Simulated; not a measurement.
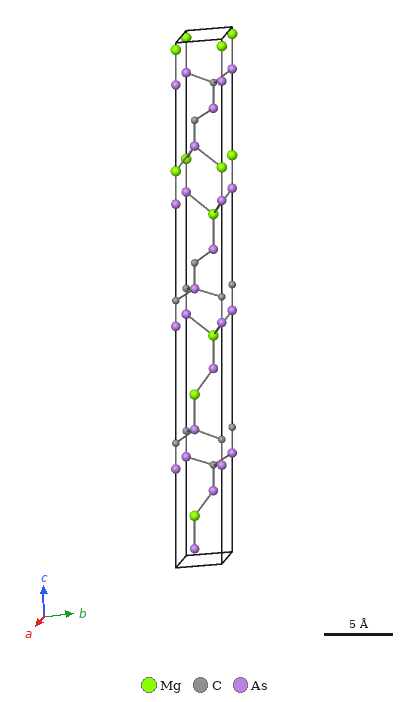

The starting structure (ball-and-stick view of the cell 3 times as large as that of the calculation, set on its symmetry axes, seen slightly off an axis).

MgAs$_{2}$C: geometry relaxation (part 1 of 2)

- system: MgAs$_{2}$C (8 atoms in the cell)
- method: DFT, r2SCAN+rVV10, plane waves, PAW, no spin polarisation

The structure was built on a prototype by a generator; it need not be a known phase. The geometry comes from this level: PBEsol.

### What the program printed
```
basis.fft_grid_basis auto: the FFT boxes are laid along the combinations [[1, 0, -1], [0, 1, -1], [0, 0, 1]] of the cell's own vectors, 3.554, 3.554 and 13.512 Å long. The dense box has 30×30×120 points. Along the cell's own vectors, as sized, it would have 120×120×120, 16.00 times as many. Of the 6 symmetry operations that the crystal satisfies within crystal.symmetry.tolerance (time reversal apart; of a slab, those that keep its plane) the dense box along the cell's own vectors carries 6, and the one as laid loses 4 of those. basis.fft_grid_basis: typed keeps the cell's own vectors: state it where this run's energies or levels are differenced outside the engine with another run's, or held beside a run that keeps those vectors.
Engine: dft, aarch64-unknown-linux-gnu
Pseudopotentials: kind: paw
Pseudopotential: Mg, paw, valence charge 10, recommended cutoff 500 eV (meta_gga), Mg.paw
Pseudopotential: C, paw, valence charge 4, recommended cutoff 500 eV (meta_gga), C.paw
Pseudopotential: As, paw, valence charge 15, recommended cutoff 500 eV (meta_gga), As.paw
Functional definition: r2SCAN+rVV10
  parameter k0 = 0.174
  parameter k1 = 0.065
  parameter a1 = 4.9479
  exchange = r2scan_x(k0 = k0, k1 = k1, a1 = a1)
  correlation = r2scan_c + rvv10(11.95, 0.0093)
Crystal: 8 atoms, lattice volume = 146.085 Å³
Basis set: ecut = 500 eV, 3769 PW (Γ), FFT grids on a1−a3, a2−a3, a3, exchange–correlation on 120×120×480 points (64 copies of the dense FFT grid, shifted against one another)
Bands: 53, of which v1, the nominal top of the filled ones, is band 44 counted from 1 (43 counted from 0)
Symmetry: 6 space group operations
Space group: R3m (ITA 160), of the structure as read, at distance tolerance 5.3e-5 Å
k-points: 65 of 512 (time reversal used)
Non-local potential: Mg, projectors of the file, l = 0: 3, l = 1: 2, l = 2: 1
Non-local potential: C, projectors of the file, l = 0: 2, l = 1: 2, l = 2: 1
Non-local potential: As, projectors of the file, l = 0: 2, l = 1: 2, l = 2: 3, l = 3: 1
PAW form: soft (Blöchl's): semilocal exchange-correlation on the pseudo side does not see the compensation charge
rVV10 density: all electrons in the spheres
PAW frozen core: Mg, regenerated for the run's functional (the file was generated under x = pbe(κ = 0.804, μ = 0.2195149727645171), c = pbe(β = 0.06672455060314922))
PAW frozen core: C, regenerated for the run's functional (the file was generated under x = pbe(κ = 0.804, μ = 0.2195149727645171), c = pbe(β = 0.06672455060314922))
PAW frozen core: As, regenerated for the run's functional (the file was generated under x = pbe(κ = 0.804, μ = 0.2195149727645171), c = pbe(β = 0.06672455060314922))
PAW one-centre angular grid: Mg, 302 points (default); XC on 224 Gauss nodes
PAW one-centre angular grid: C, 302 points (default); XC on 239 of its mesh's 2573 points in the sphere
PAW one-centre angular grid: As, 590 points (default); XC on 160 Gauss nodes
Initial density: superposition of atomic densities (neutral atoms: chi_scale 0, normalization atom), corrected by the library's trained network
Initial wavefunctions: pseudopotential atomic-orbital guess
Functional: x = r2scan, c = r2scan + rvv10(b = 11.95, C = 0.0093); τ floored in thin density (d = 2e-4 eV/Å³)
SCF iter   1: F=—  HF=-23803.135818 eV  |F-HF|=—  |Δ(HF+E_count)|=         —  Δρ=8.99e-3  dr2=1.40e0  dr2_τ=9.90e-2  ethr=1.77e-3  ⟨swp⟩=6.3  Hψ=12405  notcnv=0  defer=11
preconditioner: auto → Kerker (q_TF=auto, 2.507 Å⁻¹)  [metal: Δε(μ)=0.004 eV  Ē_g=9.620 eV  σ=0.030 eV  W_gap=0.04  n_scr=46 (ndim 8)  ℏωp=17.3 eV  f_vac=0.001  D(μ)=4.97/eV (n_scr^D=46)]
SCF iter   2: F=—  HF=-23803.152646 eV  |F-HF|=—  |Δ(HF+E_count)|=   1.68e-2  Δρ=5.43e-3  dr2=8.35e-1  dr2_τ=6.61e-4  ethr=1.59e-3  ⟨swp⟩=2.0  Hψ=4401  notcnv=0  defer=131
SCF iter   3: F=—  HF=-23803.122180 eV  |F-HF|=—  |Δ(HF+E_count)|=   3.05e-2  Δρ=3.88e-3  dr2=5.95e-2  dr2_τ=2.48e-3  ethr=9.49e-4  ⟨swp⟩=2.0  Hψ=3721  notcnv=0  defer=131
SCF iter   4: F=—  HF=-23803.112534 eV  |F-HF|=—  |Δ(HF+E_count)|=   9.65e-3  Δρ=1.81e-3  dr2=2.00e-2  dr2_τ=1.13e-4  ethr=6.76e-5  ⟨swp⟩=2.5  Hψ=6558  notcnv=0  defer=128
SCF iter   5: F=—  HF=-23803.111435 eV  |F-HF|=—  |Δ(HF+E_count)|=   1.10e-3  Δρ=8.61e-4  dr2=1.39e-2  dr2_τ=5.08e-5  ethr=2.27e-5  ⟨swp⟩=2.0  Hψ=5132  notcnv=0  defer=128
SCF iter   6: F=—  HF=-23803.110670 eV  |F-HF|=—  |Δ(HF+E_count)|=   7.65e-4  Δρ=4.22e-4  dr2=1.33e-3  dr2_τ=3.92e-6  ethr=1.58e-5  ⟨swp⟩=1.0  Hψ=3344  notcnv=0  defer=128
SCF iter   7: F=—  HF=-23803.110737 eV  |F-HF|=—  |Δ(HF+E_count)|=   6.70e-5  Δρ=2.36e-4  dr2=7.53e-4  dr2_τ=1.84e-6  ethr=1.51e-6  ⟨swp⟩=2.0  Hψ=3713  notcnv=0  defer=127
SCF iter   8: F=—  HF=-23803.110714 eV  |F-HF|=—  |Δ(HF+E_count)|=   2.30e-5  Δρ=8.59e-5  dr2=5.65e-5  dr2_τ=3.27e-7  ethr=8.56e-7  ⟨swp⟩=1.0  Hψ=3318  notcnv=0  defer=127
SCF iter   9: F=—  HF=-23803.110693 eV  |F-HF|=—  |Δ(HF+E_count)|=   2.10e-5  Δρ=3.21e-5  dr2=1.42e-5  dr2_τ=2.39e-8  ethr=6.43e-8  ⟨swp⟩=2.0  Hψ=4934  notcnv=0  defer=127
SCF iter  10: F=—  HF=-23803.110693 eV  |F-HF|=—  |Δ(HF+E_count)|=   2.89e-7  Δρ=1.90e-5  dr2=7.07e-6  dr2_τ=1.67e-8  ethr=1.61e-8  ⟨swp⟩=2.0  Hψ=5597  notcnv=0  defer=127
SCF iter  11: F=—  HF=-23803.110692 eV  |F-HF|=—  |Δ(HF+E_count)|=   7.97e-7  Δρ=8.67e-6  dr2=8.76e-7  dr2_τ=2.63e-9  ethr=8.03e-9  ⟨swp⟩=2.0  Hψ=3643  notcnv=0  defer=127
SCF iter  12: F=—  HF=-23803.110692 eV  |F-HF|=—  |Δ(HF+E_count)|=   5.13e-8  Δρ=4.02e-6  dr2=1.58e-7  dr2_τ=1.38e-9  ethr=9.96e-10  ⟨swp⟩=2.1  Hψ=4229  notcnv=0  defer=127
SCF iter  13: F=-23803.110692 eV  HF=-23803.110692 eV  |F-HF|=7.05e-9  |Δ(HF+E_count)|=   2.80e-9  Δρ=1.71e-6  dr2=1.35e-8  dr2_τ=2.62e-10  ethr=1.14e-10  ⟨swp⟩=4.0  Hψ=11698  notcnv=0
SCF 1 converged in 13 iterations: F = -23803.110692 eV  dr2 = 1.35e-8
  greatest PAW one-centre occupation: 1.000 electrons in one spin orbital (limit 2), on the Mg atom at site 1 (counted from 0), in its partial waves of l = 0
relax step   1: F+E_penalty+E_count = -23803.11069222 eV  Δ(F+E_penalty+E_count) = +0.000e0 eV  max|allowed force component| = 2.520e-1 eV/Å  Δτ_max = 0.0000 Å  P = +0.720 GPa  Ω = 146.085 Å³  (13 SCF iters, dr2 threshold 1.00e-7 eV, accepted)
Crystal: 8 atoms, lattice volume = 147.824 Å³
Basis set: ecut = 500 eV, 3811 PW (Γ), FFT grids on a1−a3, a2−a3, a3, exchange–correlation on 120×120×480 points (64 copies of the dense FFT grid, shifted against one another)
rVV10 density: all electrons in the spheres
Initial density: handed on by an earlier stage of this run
Initial wavefunctions: those handed on with the density
iter 1 solved again at ethr=3.48e-5 eV; its pass at ethr=3.10e-3 eV (dr2=3.06e-2 eV) is discarded
SCF iter   1: F=—  HF=-23803.144385 eV  |F-HF|=—  |Δ(HF+E_count)|=         —  Δρ=3.51e-3  dr2=3.08e-2  dr2_τ=2.11e-2  ethr=3.48e-5  ⟨swp⟩=2.5  Hψ=15352  notcnv=0
preconditioner: auto → LDOS  [metal: Δε(μ)=0.014 eV  Ē_g=9.586 eV  σ=0.030 eV  W_gap=0.12  n_scr=46 (ndim 8)  ℏωp=17.3 eV  f_vac=0.011  D(μ)=4.22/eV (n_scr^D=32)  β→1.0]
SCF iter   2: F=—  HF=-23803.168480 eV  |F-HF|=—  |Δ(HF+E_count)|=   2.41e-2  Δρ=1.30e-3  dr2=5.00e-3  dr2_τ=6.72e-5  ethr=3.48e-5  ⟨swp⟩=3.0  Hψ=7170  notcnv=0
SCF iter   3: F=—  HF=-23803.168255 eV  |F-HF|=—  |Δ(HF+E_count)|=   2.25e-4  Δρ=5.09e-4  dr2=1.51e-3  dr2_τ=3.77e-5  ethr=5.68e-6  ⟨swp⟩=2.0  Hψ=6423  notcnv=0
SCF iter   4: F=—  HF=-23803.168130 eV  |F-HF|=—  |Δ(HF+E_count)|=   1.25e-4  Δρ=2.11e-4  dr2=2.14e-4  dr2_τ=1.22e-6  ethr=1.71e-6  ⟨swp⟩=2.0  Hψ=5243  notcnv=0
SCF iter   5: F=—  HF=-23803.168102 eV  |F-HF|=—  |Δ(HF+E_count)|=   2.84e-5  Δρ=7.05e-5  dr2=4.30e-5  dr2_τ=4.66e-7  ethr=2.43e-7  ⟨swp⟩=2.0  Hψ=5404  notcnv=0
SCF iter   6: F=—  HF=-23803.168097 eV  |F-HF|=—  |Δ(HF+E_count)|=   5.23e-6  Δρ=1.98e-5  dr2=3.39e-6  dr2_τ=3.46e-8  ethr=4.89e-8  ⟨swp⟩=2.3  Hψ=5345  notcnv=0
SCF iter   7: F=-23803.168096 eV  HF=-23803.168097 eV  |F-HF|=2.30e-7  |Δ(HF+E_count)|=   2.16e-7  Δρ=5.79e-6  dr2=2.69e-7  dr2_τ=1.65e-9  ethr=9.09e-10  ⟨swp⟩=4.0  Hψ=11685  notcnv=0
SCF 2 converged in 7 iterations: F = -23803.168096 eV  dr2 = 2.69e-7
relax step   2: F+E_penalty+E_count = -23803.16809643 eV  Δ(F+E_penalty+E_count) = -5.740e-2 eV  max|allowed force component| = 1.951e-1 eV/Å  Δτ_max = 0.0503 Å  P = +0.371 GPa  Ω = 147.824 Å³  energy of the carried Pulay correction = -2.572e-4 eV  (7 SCF iters, dr2 threshold 8.00e-7 eV, accepted)
Crystal: 8 atoms, lattice volume = 149.118 Å³
Basis set: ecut = 500 eV, 3833 PW (Γ), FFT grids on a1−a3, a2−a3, a3, exchange–correlation on 120×120×480 points (64 copies of the dense FFT grid, shifted against one another)
rVV10 density: all electrons in the spheres
iter 1 solved again at ethr=9.90e-6 eV; its pass at ethr=3.10e-3 eV (dr2=8.71e-3 eV) is discarded
SCF iter   1: F=—  HF=-23803.170311 eV  |F-HF|=—  |Δ(HF+E_count)|=         —  Δρ=2.06e-3  dr2=8.58e-3  dr2_τ=7.78e-3  ethr=9.90e-6  ⟨swp⟩=2.1  Hψ=15172  notcnv=0
preconditioner: auto → LDOS  [metal: Δε(μ)=0.001 eV  Ē_g=9.533 eV  σ=0.030 eV  W_gap=0.01  n_scr=46 (ndim 8)  ℏωp=17.2 eV  f_vac=0.014  D(μ)=4.60/eV (n_scr^D=38)  β→1.0]
SCF iter   2: F=—  HF=-23803.177038 eV  |F-HF|=—  |Δ(HF+E_count)|=   6.73e-3  Δρ=7.20e-4  dr2=2.20e-3  dr2_τ=3.04e-5  ethr=9.75e-6  ⟨swp⟩=2.1  Hψ=6602  notcnv=0
SCF iter   3: F=—  HF=-23803.176939 eV  |F-HF|=—  |Δ(HF+E_count)|=   9.84e-5  Δρ=2.84e-4  dr2=3.15e-4  dr2_τ=8.27e-6  ethr=2.50e-6  ⟨swp⟩=2.0  Hψ=5916  notcnv=0
SCF iter   4: F=—  HF=-23803.176899 eV  |F-HF|=—  |Δ(HF+E_count)|=   3.98e-5  Δρ=1.33e-4  dr2=5.16e-5  dr2_τ=2.91e-7  ethr=3.58e-7  ⟨swp⟩=2.0  Hψ=5445  notcnv=0
SCF iter   5: F=—  HF=-23803.176893 eV  |F-HF|=—  |Δ(HF+E_count)|=   6.85e-6  Δρ=4.46e-5  dr2=6.95e-6  dr2_τ=1.16e-7  ethr=5.86e-8  ⟨swp⟩=2.0  Hψ=5415  notcnv=0
SCF iter   6: F=-23803.176891 eV  HF=-23803.176892 eV  |F-HF|=5.51e-7  |Δ(HF+E_count)|=   9.19e-7  Δρ=1.57e-5  dr2=6.63e-7  dr2_τ=8.77e-9  ethr=9.09e-10  ⟨swp⟩=3.0  Hψ=14981  notcnv=0
SCF 3 converged in 6 iterations: F = -23803.176891 eV  dr2 = 6.63e-7
relax step   3: F+E_penalty+E_count = -23803.17689118 eV  Δ(F+E_penalty+E_count) = -8.795e-3 eV  max|allowed force component| = 1.127e-1 eV/Å  Δτ_max = 0.0246 Å  P = -0.021 GPa  Ω = 149.118 Å³  energy of the carried Pulay correction = -4.467e-4 eV  (6 SCF iters, dr2 threshold 8.00e-7 eV, accepted)
Crystal: 8 atoms, lattice volume = 149.358 Å³
rVV10 density: all electrons in the spheres
iter 1 solved again at ethr=2.08e-6 eV; its pass at ethr=3.10e-3 eV (dr2=1.83e-3 eV) is discarded
SCF iter   1: F=—  HF=-23803.176844 eV  |F-HF|=—  |Δ(HF+E_count)|=         —  Δρ=7.82e-4  dr2=1.85e-3  dr2_τ=1.20e-3  ethr=2.08e-6  ⟨swp⟩=2.0  Hψ=12369  notcnv=0
preconditioner: auto → LDOS  [metal: Δε(μ)=0.003 eV  Ē_g=9.537 eV  σ=0.030 eV  W_gap=0.02  n_scr=46 (ndim 8)  ℏωp=17.2 eV  f_vac=0.017  D(μ)=4.50/eV (n_scr^D=38)  β→1.0]
SCF iter   2: F=—  HF=-23803.177717 eV  |F-HF|=—  |Δ(HF+E_count)|=   8.73e-4  Δρ=2.15e-4  dr2=1.03e-4  dr2_τ=7.83e-6  ethr=2.08e-6  ⟨swp⟩=2.0  Hψ=4548  notcnv=0
SCF iter   3: F=—  HF=-23803.177693 eV  |F-HF|=—  |Δ(HF+E_count)|=   2.38e-5  Δρ=7.53e-5  dr2=2.68e-5  dr2_τ=2.67e-7  ethr=1.17e-7  ⟨swp⟩=2.0  Hψ=5663  notcnv=0
SCF iter   4: F=—  HF=-23803.177691 eV  |F-HF|=—  |Δ(HF+E_count)|=   2.46e-6  Δρ=2.40e-5  dr2=1.43e-6  dr2_τ=3.16e-8  ethr=3.04e-8  ⟨swp⟩=2.0  Hψ=4097  notcnv=0
SCF iter   5: F=-23803.177691 eV  HF=-23803.177691 eV  |F-HF|=2.13e-7  |Δ(HF+E_count)|=   4.55e-8  Δρ=8.97e-6  dr2=2.57e-7  dr2_τ=3.02e-9  ethr=9.03e-10  ⟨swp⟩=4.0  Hψ=11783  notcnv=0
SCF 4 converged in 5 iterations: F = -23803.177691 eV  dr2 = 2.57e-7
relax step   4: F+E_penalty+E_count = -23803.17769072 eV  Δ(F+E_penalty+E_count) = -7.995e-4 eV  max|allowed force component| = 4.176e-2 eV/Å  Δτ_max = 0.0113 Å  P = -0.025 GPa  Ω = 149.358 Å³  energy of the carried Pulay correction = -4.818e-4 eV  (5 SCF iters, dr2 threshold 7.94e-7 eV, accepted)
Crystal: 8 atoms, lattice volume = 149.212 Å³
rVV10 density: all electrons in the spheres
iter 1 solved again at ethr=2.80e-7 eV; its pass at ethr=3.10e-3 eV (dr2=2.46e-4 eV) is discarded
SCF iter   1: F=—  HF=-23803.177541 eV  |F-HF|=—  |Δ(HF+E_count)|=         —  Δρ=2.57e-4  dr2=2.42e-4  dr2_τ=1.53e-4  ethr=2.80e-7  ⟨swp⟩=2.2  Hψ=13619  notcnv=0
preconditioner: auto → LDOS  [metal: Δε(μ)=0.001 eV  Ē_g=9.542 eV  σ=0.030 eV  W_gap=0.00  n_scr=46 (ndim 8)  ℏωp=17.2 eV  f_vac=0.016  D(μ)=4.58/eV (n_scr^D=38)  β→1.0]
SCF iter   2: F=—  HF=-23803.177667 eV  |F-HF|=—  |Δ(HF+E_count)|=   1.26e-4  Δρ=7.04e-5  dr2=8.71e-6  dr2_τ=5.69e-7  ethr=2.75e-7  ⟨swp⟩=2.0  Hψ=4233  notcnv=0
SCF iter   3: F=—  HF=-23803.177645 eV  |F-HF|=—  |Δ(HF+E_count)|=   2.22e-5  Δρ=3.04e-5  dr2=2.80e-6  dr2_τ=2.27e-8  ethr=9.89e-9  ⟨swp⟩=2.0  Hψ=5783  notcnv=0
SCF iter   4: F=—  HF=-23803.177645 eV  |F-HF|=—  |Δ(HF+E_count)|=   3.33e-7  Δρ=1.25e-5  dr2=3.82e-7  dr2_τ=1.31e-8  ethr=3.18e-9  ⟨swp⟩=2.0  Hψ=5728  notcnv=0
SCF iter   5: F=-23803.177645 eV  HF=-23803.177645 eV  |F-HF|=6.48e-8  |Δ(HF+E_count)|=   2.99e-8  Δρ=5.75e-6  dr2=7.49e-8  dr2_τ=1.13e-9  ethr=1.24e-10  ⟨swp⟩=4.0  Hψ=11783  notcnv=0
SCF 5 converged in 5 iterations: F = -23803.177645 eV  dr2 = 7.49e-8
relax step   5: F+E_penalty+E_count = -23803.17764458 eV  Δ(F+E_penalty+E_count) = +4.614e-5 eV  max|allowed force component| = 7.879e-2 eV/Å  Δτ_max = 0.0035 Å  P = +0.045 GPa  Ω = 149.212 Å³  energy of the carried Pulay correction = -4.605e-4 eV  (5 SCF iters, dr2 threshold 1.09e-7 eV, rejected (line search))
Crystal: 8 atoms, lattice volume = 149.318 Å³
rVV10 density: all electrons in the spheres
iter 1 solved again at ethr=1.86e-7 eV; its pass at ethr=3.10e-3 eV (dr2=1.64e-4 eV) is discarded
SCF iter   1: F=—  HF=-23803.177766 eV  |F-HF|=—  |Δ(HF+E_count)|=         —  Δρ=1.76e-4  dr2=1.62e-4  dr2_τ=8.94e-5  ethr=1.86e-7  ⟨swp⟩=2.0  Hψ=12952  notcnv=0
preconditioner: auto → LDOS  [metal: Δε(μ)=0.003 eV  Ē_g=9.536 eV  σ=0.030 eV  W_gap=0.03  n_scr=46 (ndim 8)  ℏωp=17.2 eV  f_vac=0.016  D(μ)=4.53/eV (n_scr^D=38)  β→1.0]
SCF iter   2: F=—  HF=-23803.177817 eV  |F-HF|=—  |Δ(HF+E_count)|=   5.12e-5  Δρ=4.84e-5  dr2=5.34e-6  dr2_τ=3.46e-7  ethr=1.84e-7  ⟨swp⟩=2.0  Hψ=4114  notcnv=0
SCF iter   3: F=—  HF=-23803.177796 eV  |F-HF|=—  |Δ(HF+E_count)|=   2.09e-5  Δρ=2.17e-5  dr2=1.47e-6  dr2_τ=1.65e-8  ethr=6.07e-9  ⟨swp⟩=2.0  Hψ=5786  notcnv=0
SCF iter   4: F=—  HF=-23803.177796 eV  |F-HF|=—  |Δ(HF+E_count)|=   2.02e-7  Δρ=7.96e-6  dr2=1.38e-7  dr2_τ=6.39e-9  ethr=1.67e-9  ⟨swp⟩=2.0  Hψ=5741  notcnv=0
SCF iter   5: F=—  HF=-23803.177796 eV  |F-HF|=—  |Δ(HF+E_count)|=   1.69e-8  Δρ=3.73e-6  dr2=2.95e-8  dr2_τ=6.93e-10  ethr=1.57e-10  ⟨swp⟩=2.0  Hψ=5784  notcnv=0
SCF iter   6: F=—  HF=-23803.177796 eV  |F-HF|=—  |Δ(HF+E_count)|=   6.00e-9  Δρ=1.58e-6  dr2=6.48e-9  dr2_τ=5.97e-11  ethr=3.35e-11  ⟨swp⟩=2.0  Hψ=5647  notcnv=0
SCF iter   7: F=—  HF=-23803.177796 eV  |F-HF|=—  |Δ(HF+E_count)|=   1.08e-9  Δρ=4.00e-7  dr2=5.39e-10  dr2_τ=4.93e-12  ethr=7.36e-12  ⟨swp⟩=2.0  Hψ=5622  notcnv=0
SCF iter   8: F=—  HF=-23803.177796 eV  |F-HF|=—  |Δ(HF+E_count)|=  1.24e-10  Δρ=1.49e-7  dr2=8.85e-11  dr2_τ=7.80e-13  ethr=1.00e-12  ⟨swp⟩=4.9  Hψ=11984  notcnv=0
SCF iter   9: F=-23803.177796 eV  HF=-23803.177796 eV  |F-HF|=2.18e-11  |Δ(HF+E_count)|=    0.00e0  Δρ=5.06e-8  dr2=2.78e-11  dr2_τ=6.98e-14  ethr=1.00e-12  ⟨swp⟩=4.0  Hψ=10840  notcnv=0
SCF 6 converged in 9 iterations: F = -23803.177796 eV  dr2 = 2.78e-11
relax step   6: F+E_penalty+E_count = -23803.17779595 eV  Δ(F+E_penalty+E_count) = -1.052e-4 eV  max|allowed force component| = 7.157e-3 eV/Å  Δτ_max = 0.0017 Å  P = -0.009 GPa  Ω = 149.318 Å³  energy of the carried Pulay correction = -4.758e-4 eV  (9 SCF iters, accepted)
rVV10 density: all electrons in the spheres
Initial wavefunctions: pseudopotential atomic-orbital guess (no wavefunctions were taken with the density)
iter 1 solved again at ethr=1.34e-7 eV; its pass at ethr=3.10e-3 eV (dr2=1.18e-4 eV) is discarded
```

The r2SCAN+rVV10 relaxation behind this (8 atoms in its input) took 3 min of wall time on 4 threads of Arm Neoverse V2, with a peak memory of 1.2 GiB. Command: `dft run input.yaml --threads 4 --pin off --max-ram 4608MiB --backend cpu --events-out ev --progress --plain --runs-dir out`. The host was shared, and the program was a development build.
